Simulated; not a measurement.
## Geometry relaxation, with input and output: WH5Cl

WH5Cl, computed with RHF/def2-SVP.

The input holds or restrains some coordinates. It belongs to a series of runs on one base structure; here: pulled along the bonds that form and break, towards end B. Figures and captions count atoms from 1; the log counts them from 0 in places.

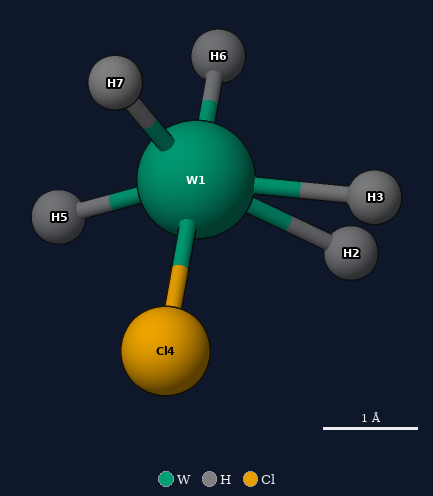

The structure as given in the input (ball-and-stick view, seen at a tilt; atoms are numbered from 1 in the order of the input). Sticks mark near contacts. Bond lengths as drawn: Cl–W 2.39 Å and H–W 1.72 to 1.92 Å.

Input file
```yaml
crystal:
  periodic: [false, false, false]
  atoms:
    - { symbol: W, position_ang: [0.0, 0.0, 0.0] }
    - { symbol: H, position_ang: [0.9528, 0.0, 1.6669] }
    - { symbol: H, position_ang: [1.6669, 0.0, 0.9528] }
    - { symbol: Cl, position_ang: [0.0, 2.39, 0.0] }
    - { symbol: H, position_ang: [-1.72, 0.0, 0.0] }
    - { symbol: H, position_ang: [0.0, -1.72, 0.0] }
    - { symbol: H, position_ang: [0.0, 0.0, -1.72] }
basis:
  gaussian: { orbitals: def2-SVP }
hamiltonian:
  xc: hf
relax:
  f_tol: 0.15
  max_steps: 25
  restrain:
    - { distance: [1, 2], at: 0.66, k: 30.0 }
    - { distance: [0, 1], at: 2.92, k: 30.0 }
    - { distance: [0, 2], at: 2.92, k: 30.0 }
```

Launched with:
```bash
dft run input.yaml --threads 1 --pin off --max-ram 2048MiB --backend cpu --events-out ev --progress --plain --runs-dir out
```

The program's output
```
The last accepted step is kept in [file] (removed where the run ends without a failure and the disk answers)
Engine: dft, x86_64-unknown-linux-gnu
Functional definition: HF
  exchange = exact_x
  correlation = 0
800 factors; integrals over basis functions are off by at most 2.8e-4 eV
mean field evaluation 1: about -14376.9310 eV, gradient 2.5e1 eV
mean field evaluation 2: about -14377.1134 eV, gradient 2.5e1 eV
mean field evaluation 4: about -14379.1791 eV, gradient 2.9e0 eV
mean field evaluation 8: about -14379.2506 eV, gradient 5.1e-1 eV
mean field evaluation 16: about -14379.2854 eV, gradient 1.8e-4 eV
mean field evaluation 32: about -14379.0782 eV, gradient 4.1e-1 eV
mean field evaluation 64: about -14378.9021 eV, gradient 3.1e-1 eV
mean field evaluation 96: about -14375.4271 eV, gradient 2.0e1 eV
mean field evaluation 128: about -14373.4947 eV, gradient 3.6e1 eV
mean field evaluation 160: about -14379.2486 eV, gradient 5.3e-1 eV
mean field -14379.28539703 eV, -528.4289917113 hartree, gradient 2.6e-5 eV, S^2 0.000000; 3 other end points of the search recorded, 0 dependent functions left out
the calculation of the forces begins
reference -14379.28539703 eV, -528.4289917113 hartree; 18, 18 occupied and 57, 57 virtual orbitals, 800 factors
relax step   1: F+E_penalty+E_count = -14379.28539703 eV  Δ(F+E_penalty+E_count) = +0.000e0 eV  max|allowed force component| = 4.252e0 eV/Å  E_restraint = 31.83660278 eV  max|allowed force component, restraints' pulls added| = 4.374e1 eV/Å  Δτ_max = 0.0000 Å  (279 SCF iters, accepted)
  distance H 1 - H 2 = 1.0099 Å
  distance W 0 - H 1 = 1.9200 Å
  distance W 0 - H 2 = 1.9200 Å
these checks for a lower state are left out or cut short: starts, cluster_reference, orbital_swaps, neighbouring_geometries, increment
800 factors; integrals over basis functions are off by at most 2.5e-4 eV
mean field evaluation 192: about -14380.0048 eV, gradient 1.9e-1 eV
mean field evaluation 224: about -14380.0067 eV, gradient 7.6e-7 eV
mean field -14380.00669068 eV, -528.4554987639 hartree, gradient 3.5e-8 eV, S^2 0.000000; 3 other end points of the search recorded, 0 dependent functions left out
[... from here on the field's lines of each further geometry are left out, up to the last ...]
WARN: the results are in doubt because the forces break the atoms' symmetry
relax step   2: F+E_penalty+E_count = -14380.00669068 eV  Δ(F+E_penalty+E_count) = -7.213e-1 eV  max|allowed force component| = 3.570e0 eV/Å  E_restraint = 16.83918748 eV  max|allowed force component, restraints' pulls added| = 2.913e1 eV/Å  Δτ_max = 0.1951 Å  (281 SCF iters, accepted)
relax step   3: F+E_penalty+E_count = -14380.15280887 eV  Δ(F+E_penalty+E_count) = -1.461e-1 eV  max|allowed force component| = 3.288e0 eV/Å  E_restraint = 10.90132386 eV  max|allowed force component, restraints' pulls added| = 2.216e1 eV/Å  Δτ_max = 0.0966 Å  (85 SCF iters, accepted)
relax step   4: F+E_penalty+E_count = -14380.35462616 eV  Δ(F+E_penalty+E_count) = -2.018e-1 eV  max|allowed force component| = 4.738e0 eV/Å  E_restraint = 3.93676593 eV  max|allowed force component, restraints' pulls added| = 1.107e1 eV/Å  Δτ_max = 0.1462 Å  (77 SCF iters, accepted)
relax step   5: F+E_penalty+E_count = -14381.32154662 eV  Δ(F+E_penalty+E_count) = -9.669e-1 eV  max|allowed force component| = 2.025e0 eV/Å  E_restraint = 0.06668717 eV  max|allowed force component, restraints' pulls added| = 2.405e0 eV/Å  Δτ_max = 0.1987 Å  (79 SCF iters, accepted)
relax step   6: F+E_penalty+E_count = -14381.70348419 eV  Δ(F+E_penalty+E_count) = -3.819e-1 eV  max|allowed force component| = 1.075e0 eV/Å  E_restraint = 0.04539860 eV  max|allowed force component, restraints' pulls added| = 8.783e-1 eV/Å  Δτ_max = 0.1943 Å  (79 SCF iters, accepted)
relax step   7: F+E_penalty+E_count = -14381.79155619 eV  Δ(F+E_penalty+E_count) = -8.807e-2 eV  max|allowed force component| = 1.173e0 eV/Å  E_restraint = 0.04175308 eV  max|allowed force component, restraints' pulls added| = 3.817e-1 eV/Å  Δτ_max = 0.1962 Å  (83 SCF iters, accepted)
relax step   8: F+E_penalty+E_count = -14381.83796112 eV  Δ(F+E_penalty+E_count) = -4.640e-2 eV  max|allowed force component| = 1.123e0 eV/Å  E_restraint = 0.04242658 eV  max|allowed force component, restraints' pulls added| = 2.349e-1 eV/Å  Δτ_max = 0.1952 Å  (76 SCF iters, accepted)
relax step   9: F+E_penalty+E_count = -14381.88191537 eV  Δ(F+E_penalty+E_count) = -4.395e-2 eV  max|allowed force component| = 5.900e-1 eV/Å  E_restraint = 0.07404714 eV  max|allowed force component, restraints' pulls added| = 1.180e0 eV/Å  Δτ_max = 0.1070 Å  (82 SCF iters, accepted)
relax step  10: F+E_penalty+E_count = -14381.92126399 eV  Δ(F+E_penalty+E_count) = -3.935e-2 eV  max|allowed force component| = 9.259e-1 eV/Å  E_restraint = 0.05615747 eV  max|allowed force component, restraints' pulls added| = 6.462e-1 eV/Å  Δτ_max = 0.1999 Å  (83 SCF iters, accepted)
relax step  11: F+E_penalty+E_count = -14381.96410361 eV  Δ(F+E_penalty+E_count) = -4.284e-2 eV  max|allowed force component| = 1.102e0 eV/Å  E_restraint = 0.04907996 eV  max|allowed force component, restraints' pulls added| = 5.518e-1 eV/Å  Δτ_max = 0.2000 Å  (83 SCF iters, accepted)
relax step  12: F+E_penalty+E_count = -14381.98389249 eV  Δ(F+E_penalty+E_count) = -1.979e-2 eV  max|allowed force component| = 1.198e0 eV/Å  E_restraint = 0.04363341 eV  max|allowed force component, restraints' pulls added| = 3.387e-1 eV/Å  Δτ_max = 0.2000 Å  (81 SCF iters, accepted)
relax step  13: F+E_penalty+E_count = -14382.00733034 eV  Δ(F+E_penalty+E_count) = -2.344e-2 eV  max|allowed force component| = 7.882e-1 eV/Å  E_restraint = 0.05933219 eV  max|allowed force component, restraints' pulls added| = 6.358e-1 eV/Å  Δτ_max = 0.1923 Å  (75 SCF iters, accepted)
relax step  14: F+E_penalty+E_count = -14381.98884461 eV  Δ(F+E_penalty+E_count) = +1.849e-2 eV  max|allowed force component| = 1.058e0 eV/Å  E_restraint = 0.04609763 eV  max|allowed force component, restraints' pulls added| = 4.785e-1 eV/Å  Δτ_max = 0.1038 Å  (74 SCF iters, rejected (line search))
the calculation of the forces begins
reference -14382.00058671 eV, -528.5287730916 hartree; 18, 18 occupied and 57, 57 virtual orbitals, 800 factors
relax step  15: F+E_penalty+E_count = -14382.00058671 eV  Δ(F+E_penalty+E_count) = +6.744e-3 eV  max|allowed force component| = 1.145e0 eV/Å  E_restraint = 0.04251152 eV  max|allowed force component, restraints' pulls added| = 7.521e-2 eV/Å  Δτ_max = 0.0256 Å  (73 SCF iters, accepted)
  distance H 1 - H 2 = 0.7132 Å
  distance W 0 - H 1 = 2.9196 Å
  distance W 0 - H 2 = 2.9188 Å
800 factors; integrals over basis functions are off by at most 3.9e-4 eV
mean field evaluation 384: about -14381.2442 eV, gradient 1.3e1 eV
mean field evaluation 416: about -14381.4383 eV, gradient 5.3e-1 eV
mean field evaluation 448: about -14380.6768 eV, gradient 1.7e0 eV
mean field evaluation 480: about -14381.4686 eV, gradient 3.4e-1 eV
mean field evaluation 512: about -14381.7951 eV, gradient 5.9e-1 eV
```

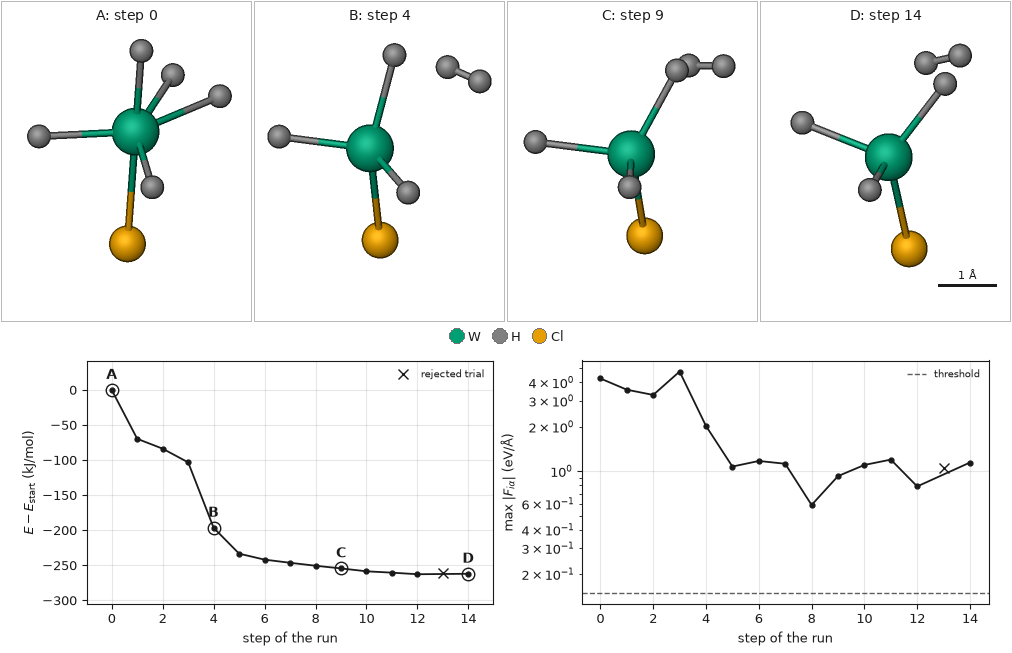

Frames of the restrained relaxation (ball-and-stick view, seen at a tilt) above the curves, on which the letters mark them (the first geometry is step 0 here and step 1 in the log).

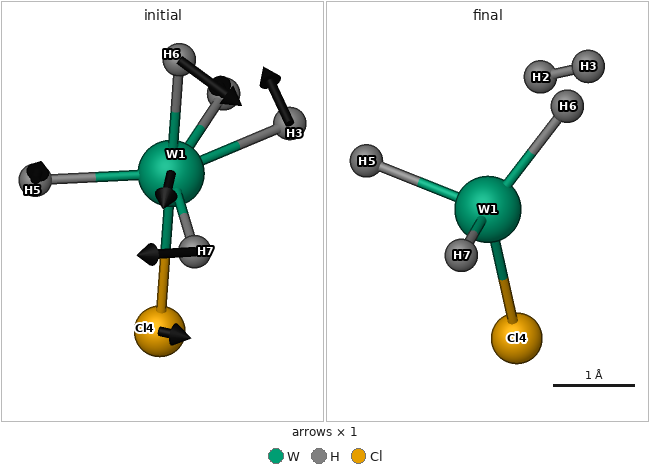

Before (left) and after (right) the restrained relaxation, at one scale (ball-and-stick view, seen at a tilt). The black arrows give the displacements, at true length. The energy falls by 262.0 kJ/mol in 14 geometry steps. The largest force component goes from 4.3 to 1.1 eV/Å. The line search rejected the trial step at point 13 (counted from 0) and went back. The atom that moves furthest after the best rigid fit is H6 (0.98 Å). Largest moves by element: H 0.98 Å, W 0.62 Å, Cl 0.44 Å. Distances before and after: W1–H2 1.920 → 2.920 Å, H2–H3 1.010 → 0.713 Å, W1–Cl4 2.390 → 2.296 Å, W1–H5 1.720 → 1.688 Å. New bonds form: H2–H3 (1.01 → 0.71 Å). Bonds break: W1–H2 (1.92 → 2.92 Å), W1–H3 (1.92 → 2.92 Å). Among the angles that change: Cl4–W1–H6 180.0° → 132.2°, Cl4–W1–H7 90.0° → 115.9°, H5–W1–H6 90.0° → 109.7°. (Atoms are counted from 1 in the order of the input.)

```
mean field -14382.00058671 eV, -528.5287730916 hartree, gradient 2.3e-5 eV, S^2 0.000000; 3 other end points of the search recorded, 0 dependent functions left out
the calculation of the forces begins
reference -14382.00058671 eV, -528.5287730916 hartree; 18, 18 occupied and 57, 57 virtual orbitals, 800 factors
Total energy: -14382.00058671 eV, -528.5287730916 hartree
Atom 0 at    -0.198138     0.137139    -0.567837 Å, force    -0.019692    -0.080538     0.029743 eV/Å
Atom 1 at     0.941323     0.064436     2.119211 Å, force    -1.145109     0.707051     0.705338 eV/Å
Atom 2 at     1.478409    -0.267005     1.786992 Å, force     1.131128    -0.702989    -0.724743 eV/Å
Atom 3 at     0.282933     2.356112    -0.228326 Å, force     0.007921     0.046317     0.010810 eV/Å
Atom 4 at    -1.569972    -0.075452     0.391804 Å, force     0.027421     0.014756    -0.009664 eV/Å
Atom 5 at     0.781148    -1.283699    -0.506017 Å, force    -0.006471     0.016005    -0.003935 eV/Å
Atom 6 at    -0.816004    -0.261532    -2.096126 Å, force     0.004803    -0.000602    -0.007548 eV/Å
Dipole moment:     0.201886    -0.145382     0.091306 e Å
```

Trajectory as extended XYZ (Å, eV, eV/Å), 15 frames, from step=1 to step=15
```
7
Properties=species:S:1:pos:R:3:forces:R:3 step=1 energy=-14379.28540
W     0.0000    0.0000    0.0000   -2.8117   2.3622  -2.8117
H     0.9528    0.0000    1.6669    4.2522  -0.3279  -2.2398
H     1.6669    0.0000    0.9528   -2.2398  -0.3279   4.2522
Cl    0.0000    2.3900    0.0000    0.1082  -0.2402   0.1082
H    -1.7200    0.0000    0.0000    0.5494  -0.4711  -0.0369
H     0.0000   -1.7200    0.0000    0.1787  -0.5238   0.1787
H     0.0000    0.0000   -1.7200   -0.0369  -0.4711   0.5494
7
Properties=species:S:1:pos:R:3:forces:R:3 step=2 energy=-14380.00669
W    -0.1378    0.0099   -0.1378    0.7762   2.0820   0.8241
H     1.0465   -0.0015    1.7141    3.5172  -0.2503  -2.4281
H     1.7141   -0.0015    1.0465   -2.5162  -0.1996   3.5702
Cl   -0.0001    2.3894   -0.0001    0.0546  -0.6817   0.1247
H    -1.7227   -0.0021   -0.0007   -1.8272  -0.0754  -0.4264
H     0.0003   -1.7220    0.0003    0.5241  -0.3391   0.1804
H    -0.0007   -0.0021   -1.7227   -0.5288  -0.5360  -1.8448
7
Properties=species:S:1:pos:R:3:forces:R:3 step=3 energy=-14380.15281
W    -0.2060    0.0164   -0.2059    1.9424   1.5495   1.9312
H     1.1007   -0.0026    1.7370    3.1342  -0.1242  -2.1412
H     1.7367   -0.0024    1.1009   -2.3141  -0.0776   3.2112
Cl   -0.0001    2.3873    0.0001    0.0482  -0.8610   0.2649
H    -1.7310   -0.0024   -0.0021   -3.1808   0.1644  -0.0371
H     0.0017   -1.7226    0.0007    0.5959   0.0381   0.0594
H    -0.0024   -0.0038   -1.7310   -0.2258  -0.6891  -3.2885
7
Properties=species:S:1:pos:R:3:forces:R:3 step=4 energy=-14380.35463
W    -0.3087    0.0258   -0.3095    3.5227   1.1125   3.5263
H     1.2030   -0.0034    1.7717    1.6706  -0.0399  -0.9791
H     1.7691   -0.0030    1.2045   -1.0818  -0.0333   1.7143
Cl    0.0003    2.3776    0.0044   -0.0673  -1.0826   0.1395
H    -1.7712    0.0023    0.0024   -4.6256   0.0587   0.4328
H     0.0080   -1.7175   -0.0004    0.2698   0.6060  -0.0953
H    -0.0007   -0.0118   -1.7734    0.3116  -0.6214  -4.7385
7
Properties=species:S:1:pos:R:3:forces:R:3 step=5 energy=-14381.32155
W    -0.3967    0.0562   -0.4009    1.4473   0.5058   1.3398
H     1.3750   -0.0064    1.8659   -1.6142  -0.0026   2.0249
H     1.8632   -0.0094    1.3793    1.9798  -0.0295  -1.5977
Cl   -0.0097    2.3165    0.0099   -0.0212  -0.5465   0.1527
H    -1.9447    0.0009    0.0150   -1.7703  -0.0700  -0.0355
H     0.0039   -1.6414   -0.0164    0.0896   0.6017  -0.0707
H     0.0087   -0.0465   -1.9531   -0.1110  -0.4589  -1.8136
7
Properties=species:S:1:pos:R:3:forces:R:3 step=6 energy=-14381.70348
W    -0.3611    0.1012   -0.3808   -0.5472  -0.2776  -0.8196
H     1.4151   -0.0149    1.9330   -0.7588  -0.0117   1.0748
H     1.9235   -0.0172    1.4303    1.0303  -0.0251  -0.7355
Cl    0.0140    2.3082    0.0787    0.1344   0.2040   0.2580
H    -2.0262   -0.0077   -0.0999    0.1262   0.0713  -0.1366
H     0.0585   -1.5499   -0.0108    0.2384   0.1221   0.1654
H    -0.1240   -0.1496   -2.0507   -0.2232  -0.0830   0.1935
7
Properties=species:S:1:pos:R:3:forces:R:3 step=7 energy=-14381.79156
W    -0.3669    0.1131   -0.4173   -0.1502  -0.3565  -0.3552
H     1.3853   -0.0480    1.9232   -0.8997   0.0100   1.1729
H     1.8979   -0.0507    1.4296    1.1341  -0.0071  -0.8375
Cl    0.0391    2.3059    0.1339   -0.0051  -0.0216   0.1000
H    -2.0348    0.0220   -0.1623    0.1245   0.0821  -0.0683
H     0.2126   -1.4662    0.0770   -0.0490   0.3781  -0.1349
H    -0.2335   -0.2061   -2.0844   -0.1546  -0.0849   0.1230
7
Properties=species:S:1:pos:R:3:forces:R:3 step=8 energy=-14381.83796
W    -0.3362    0.1064   -0.4480   -0.0467  -0.0627  -0.3198
H     1.3441   -0.0246    1.9465   -0.9483   0.0833   1.1228
H     1.8698   -0.0613    1.4674    1.1173  -0.0868  -0.8160
Cl    0.0684    2.2777    0.2145   -0.0223  -0.1088  -0.0711
H    -2.0042    0.0945   -0.2137    0.0811  -0.0459   0.0262
H     0.3538   -1.4110    0.0398   -0.1269   0.1801  -0.1451
H    -0.3961   -0.3118   -2.1069   -0.0542   0.0409   0.2030
7
Properties=species:S:1:pos:R:3:forces:R:3 step=9 energy=-14381.88191
W    -0.2989    0.1138   -0.4689   -0.2198  -0.0557  -0.4108
H     1.3074    0.0686    1.9843   -0.4489   0.2077   0.5900
H     1.8363   -0.1286    1.5241    0.5439  -0.2369  -0.3402
Cl    0.1065    2.2794    0.2071    0.0000  -0.0415  -0.0770
H    -1.9565    0.0659   -0.1838    0.0894  -0.0132   0.0696
H     0.4017   -1.4059   -0.0489    0.0219   0.0445  -0.0512
H    -0.4968   -0.3232   -2.1142    0.0135   0.0951   0.2195
7
Properties=species:S:1:pos:R:3:forces:R:3 step=10 energy=-14381.92126
W    -0.2688    0.1108   -0.5081   -0.2147  -0.0244  -0.2110
H     1.2051    0.0702    2.0319   -0.9174   0.4104   0.8426
H     1.7410   -0.1567    1.6129    0.9259  -0.4374  -0.6708
Cl    0.1649    2.2889    0.0975    0.0246  -0.0340  -0.0869
H    -1.8866    0.0552   -0.0166    0.2044  -0.0738   0.0248
H     0.5439   -1.3831   -0.1876   -0.0372   0.0905  -0.0600
H    -0.5999   -0.3152   -2.1302    0.0144   0.0687   0.1612
7
Properties=species:S:1:pos:R:3:forces:R:3 step=11 energy=-14381.96410
W    -0.2477    0.1250   -0.5348   -0.1810  -0.0760  -0.0717
H     1.0905    0.0407    2.0749   -1.1019   0.4744   0.8447
H     1.6414   -0.1915    1.6838    1.0653  -0.4804  -0.7569
Cl    0.2378    2.3203   -0.0431   -0.0154  -0.0455  -0.0619
H    -1.7974    0.0056    0.1554    0.2917  -0.0241  -0.0438
H     0.6707   -1.3259   -0.3098   -0.0951   0.0986  -0.0704
H    -0.6956   -0.3043   -2.1267    0.0365   0.0530   0.1600
7
Properties=species:S:1:pos:R:3:forces:R:3 step=12 energy=-14381.98389
W    -0.2102    0.1333   -0.5648   -0.1170   0.1192   0.0586
H     0.9972   -0.0146    2.0976   -1.1981   0.5067   0.8036
H     1.5627   -0.2451    1.7289    1.1638  -0.4763  -0.7740
Cl    0.2115    2.3584   -0.1638    0.0622  -0.0528  -0.0475
H    -1.6609    0.0366    0.2983    0.1182  -0.1204  -0.0315
H     0.7606   -1.2844   -0.3861   -0.0441   0.0084  -0.0350
H    -0.7611   -0.3142   -2.1104    0.0150   0.0152   0.0258
7
Properties=species:S:1:pos:R:3:forces:R:3 step=13 energy=-14382.00733
W    -0.1953    0.1562   -0.5719   -0.2121  -0.3086   0.0165
H     0.9379    0.0730    2.1204   -0.7882   0.5331   0.4901
H     1.4706   -0.2846    1.7873    0.7793  -0.5232  -0.5116
Cl    0.2976    2.3771   -0.2295   -0.0195  -0.0046   0.0048
H    -1.5670   -0.0957    0.4014    0.2031   0.1029  -0.1254
H     0.7759   -1.2762   -0.5080   -0.0489   0.1228  -0.0166
H    -0.8200   -0.2798   -2.1000    0.0863   0.0776   0.1422
7
Properties=species:S:1:pos:R:3:forces:R:3 step=14 energy=-14381.98884 accepted=F
W    -0.2077    0.1062   -0.5453    0.0203  -0.2871  -0.0873
H     0.9591    0.0995    2.1310   -1.0580   0.6914   0.6522
H     1.4878   -0.2537    1.8031    1.0244  -0.7057  -0.6745
Cl    0.2717    2.3027   -0.2535    0.1091   0.4785   0.0948
H    -1.5916   -0.0907    0.3947   -0.0555  -0.0329   0.0253
H     0.7729   -1.3141   -0.5254    0.0267  -0.0633   0.0160
H    -0.7924   -0.1798   -2.1049   -0.0671  -0.0808  -0.0266
7
Properties=species:S:1:pos:R:3:forces:R:3 step=15 energy=-14382.00059
W    -0.1981    0.1371   -0.5678   -0.0197  -0.0805   0.0297
H     0.9413    0.0644    2.1192   -1.1451   0.7071   0.7053
H     1.4784   -0.2670    1.7870    1.1311  -0.7030  -0.7247
Cl    0.2829    2.3561   -0.2283    0.0079   0.0463   0.0108
H    -1.5700   -0.0755    0.3918    0.0274   0.0148  -0.0097
H     0.7811   -1.2837   -0.5060   -0.0065   0.0160  -0.0039
H    -0.8160   -0.2615   -2.0961    0.0048  -0.0006  -0.0075
```

Key numbers

```csv
quantity,value
outcome,converged under the restraints of the input
total energy,−14382.0006 eV
mean-field energy,−14382.0006 eV
"largest force (length of the vector) at the end, held atoms and coordinates included",1.519 eV/Å
hardware,"1 thread of Intel Xeon (Granite Rapids), 32 GiB of memory available, shared host"
wall time,18 s
peak memory,0.16 GiB
```
